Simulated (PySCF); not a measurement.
# Run report: C$_{4}$H$_{9}$NOSi$_{2}$, excited-state calculation

- system: C$_{4}$H$_{9}$NOSi$_{2}$, SMILES N#C[C@H]1C[Si@@H](O[SiH3])C1
- method: TDA X3LYP/ANO-RCC-VDZP, vertical, IEF-PCM acetone (non-equilibrium linear response), core orbitals frozen in the response (PySCF 2.14.0)

The geometry comes from this level: GFN2-xTB. It belongs to a series of runs on one base structure; here: solvent acetone; X3LYP/ANO-RCC-VDZP; 6 states, TDA; grid level 3.

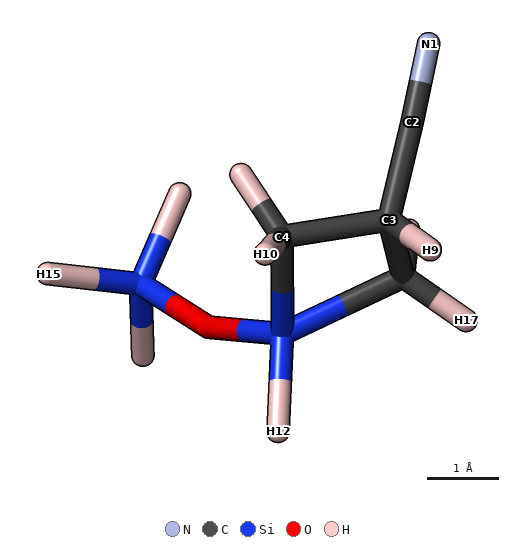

Figure 1. The input geometry (stick view, seen at a tilt; atoms are numbered from 1 in the order of the input).

Input
```
{"job": {"kind": "uv", "xc": "X3LYP", "basis": "ANO-RCC-VDZP", "solvent": "acetone", "nstates": 6, "ntriplets": 0, "tda": true, "grid": 3}, "charge": 0, "multiplicity": 1}
N     -3.027228    -1.661731     1.552337
C     -2.403463    -1.300951     0.662635
C     -1.584993    -0.828027    -0.414830
C     -1.254485     0.683123    -0.303652
Si     0.585425     0.320537    -0.670030
O      1.697968     0.850588     0.367312
Si     2.431928     1.281558     1.758248
C     -0.151381    -1.420260    -0.392631
H     -2.082738    -1.047858    -1.362200
H     -1.827153     1.297176    -0.993975
H     -1.446388     1.055199     0.702469
H      1.102777     0.653825    -1.990177
H      3.836519     0.957442     1.531728
H      1.844734     0.505373     2.846995
H      2.187462     2.713947     1.907032
H      0.080113    -1.854818     0.579528
H      0.003907    -2.193091    -1.141238
```

The first line tells a small driver script what to run in PySCF; the rest is the geometry in Å.

Run on 1 CPU thread, shared host.

Run as:
```bash
OMP_NUM_THREADS=1 python <driver script> task.json out
```

The program's output
```
coarse grid: 15320 points
cycle   1  E = -866.3466884386  dE =  1.051e+00  |g| = 9.268e-01  |ddm| = 5.680e+00
cycle   2  E = -865.9820795084  dE =  3.646e-01  |g| = 1.637e+00  |ddm| = 1.996e+00
cycle   3  E = -866.5112888322  dE = -5.292e-01  |g| = 1.887e-01  |ddm| = 1.411e+00
cycle   4  E = -866.5186022785  dE = -7.313e-03  |g| = 8.299e-02  |ddm| = 2.658e-01
cycle   5  E = -866.5199484980  dE = -1.346e-03  |g| = 3.828e-02  |ddm| = 9.709e-02
cycle   6  E = -866.5202507903  dE = -3.023e-04  |g| = 7.147e-03  |ddm| = 3.412e-02
cycle   7  E = -866.5202626113  dE = -1.182e-05  |g| = 1.264e-03  |ddm| = 7.282e-03
cycle   8  E = -866.5202630299  dE = -4.186e-07  |g| = 2.247e-04  |ddm| = 1.515e-03
final grid: 211088 points
cycle   9  E = -866.5227872623  dE = -2.459e-05  |g| = 4.843e-03  |ddm| = 3.240e-02
cycle  10  E = -866.5227818101  dE =  5.452e-06  |g| = 6.844e-03  |ddm| = 1.145e-02
cycle  11  E = -866.5227931516  dE = -1.134e-05  |g| = 1.252e-03  |ddm| = 7.165e-03
cycle  12  E = -866.5227934535  dE = -3.019e-07  |g| = 3.854e-04  |ddm| = 1.239e-03
cycle  13  E = -866.5227934825  dE = -2.898e-08  |g| = 1.219e-04  |ddm| = 3.807e-04
cycle  14  E = -866.5227934852  dE = -2.751e-09  |g| = 4.836e-05  |ddm| = 1.201e-04
cycle  15  E = -866.5227934857  dE = -4.661e-10  |g| = 9.101e-06  |ddm| = 4.159e-05
```

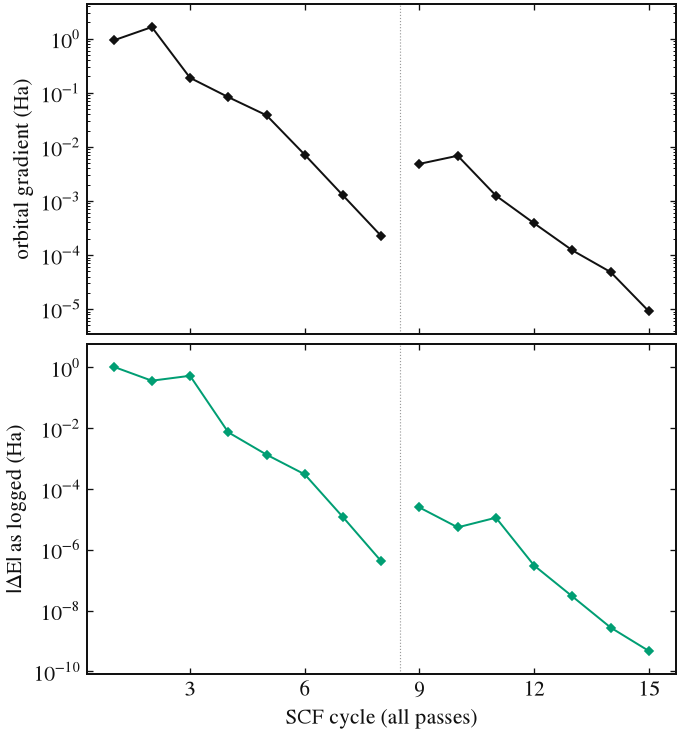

Figure 2. Convergence of the self-consistent field: orbital gradient and size of the energy change against the SCF cycle. The dotted line marks the change from a coarse to the final integration grid. The first 8 cycles use a coarse grid, the final grid takes over at cycle 9, and the field converges after 15 cycles in all.

```
converged SCF energy = -866.5227934857

Static polarisability (au): isotropic 116.446, principal 103.156 107.463 138.718

Singlet excitations
state   eV       nm        f      main configurations
  1   6.7217    184.5   0.00539   H->L 0.95
  2   6.9807    177.6   0.00975   H-1->L 0.74, H->L+1 0.14
  3   6.9848    177.5   0.01551   H->L+2 0.72, H->L+1 0.12, H-1->L 0.09
  4   7.0775    175.2   0.01702   H-1->L+1 0.71, H-1->L+2 0.13, H->L+1 0.10
  5   7.0988    174.7   0.15629   H->L+1 0.61, H->L+2 0.19
  6   7.3093    169.6   0.00043   H-1->L+2 0.74, H-1->L+1 0.14
```

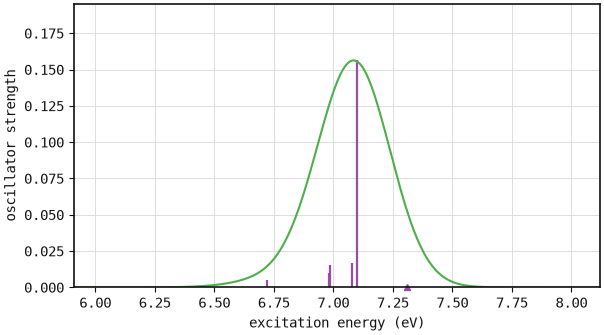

Figure 3. Computed excitations as sticks (degenerate states added up, dark ones marked on the axis), with a Gaussian envelope of 0.35 eV full width at half maximum, scaled to the tallest. Of the 6 states the lowest lies at 6.72 eV (f = 0.005); the strongest line is at 7.10 eV, or 175 nm (f = 0.156).

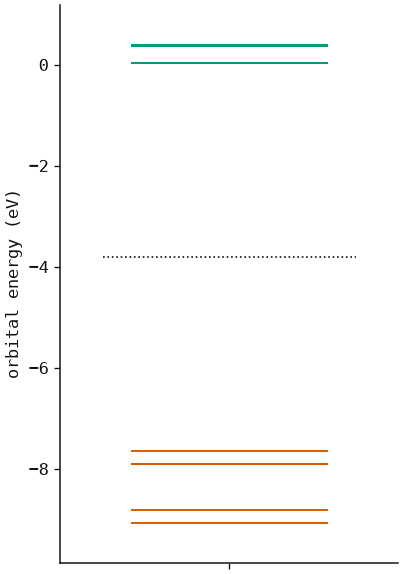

Figure 4. Orbital energies near the frontier; the dotted line parts filled from empty levels, and levels within 0.02 eV of each other stand side by side. Highest filled −7.65 eV, lowest empty 0.03 eV, 7.68 eV apart.

Key numbers

```tsv
quantity	value
outcome	converged
total energy	−866.522793 hartree
HOMO	−7.65 eV
LUMO	0.03 eV
dipole moment	4.65 D
mean polarisability	116.45 a.u.
lowest excitation	6.72 eV
wall time	2 min
peak memory	0.92 GiB
```

Settings chosen away from the usual ones: solvent acetone; X3LYP/ANO-RCC-VDZP; 6 states, TDA; grid level 3.
